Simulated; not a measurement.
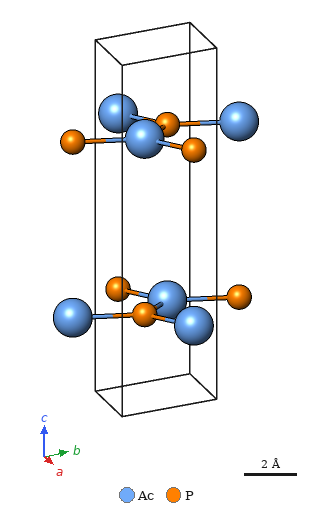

This is the input geometry for a relaxation of a crystal of AcP (built on the hBN type) (coarse preliminary run). A ball-and-stick model of the cell of the calculation, seen slightly off an axis.

Case: volume 75.560 Å^3/atom.

Level of theory: DFT PBEsol, scalar-relativistic, plane waves, PAW.

Input file:
```yaml
crystal:
  lattice:
    - [4.9842347366, 0.0, 0.0]
    - [-2.4921173683, 4.3164739003, 0.0]
    - [0.0, 0.0, 14.048361847]
  atoms:
    - { symbol: Ac, position: [0.3333333333, 0.6666666667, 0.25] }
    - { symbol: Ac, position: [0.6666666667, 0.3333333333, 0.75] }
    - { symbol: P, position: [0.3333333333, 0.6666666667, 0.75] }
    - { symbol: P, position: [0.6666666667, 0.3333333333, 0.25] }
basis:
  ecutwfc: 600
  ecutrho_ratio: 5
kpoints:
  mp_grid: { grid: [4, 4, 2] }
hamiltonian:
  xc: pbesol
scf:
  occupations: { method: gaussian, width: 0.05 }
output:
  forces: true
  stress: true
  eigenvalues: true
relax:
  f_tol: 0.01
  max_steps: 40
  cell: { stress_tol: 0.1, fix: [volume] }
```

What does the optimiser find from here?

Answer. No atom moves by more than 0.005 Å relative to the cell. The drawn cell changes at constant volume: a = b 4.984 → 4.969 Å (−0.3 %), c 14.048 → 14.132 Å (+0.6 %). Some distances before and after: Ac1–P4 2.878 → 2.869 Å. The space group stays P6_3/mmc (No. 194). The energy falls by 0.5 meV per atom in 1 accepted move (2 points after the start). All forces vanish by symmetry, so only the cell relaxes. Pressure: −0.37 GPa at the start and −0.17 GPa at the end. The SCF was repeated once at an unchanged geometry on a basis and grid sized afresh for the cell, which shifted the energy by less than 0.05 meV per atom at most.

Final geometry:

```xyz
4
Lattice="4.9694 0.0000 0.0000 -2.4847 4.3036 0.0000 0.0000 0.0000 14.1323" Properties=species:S:1:pos:R:3 pbc="T T T"
Ac    0.0000    2.8691    3.5331
Ac    2.4847    1.4345   10.5992
P     0.0000    2.8691   10.5992
P     2.4847    1.4345    3.5331
```

Time and hardware: a run of the PBEsol fixed-volume relaxation behind this (4 atoms in its input) took 22 s (wall time) on 4 threads (processor not recorded). The program was a development build.
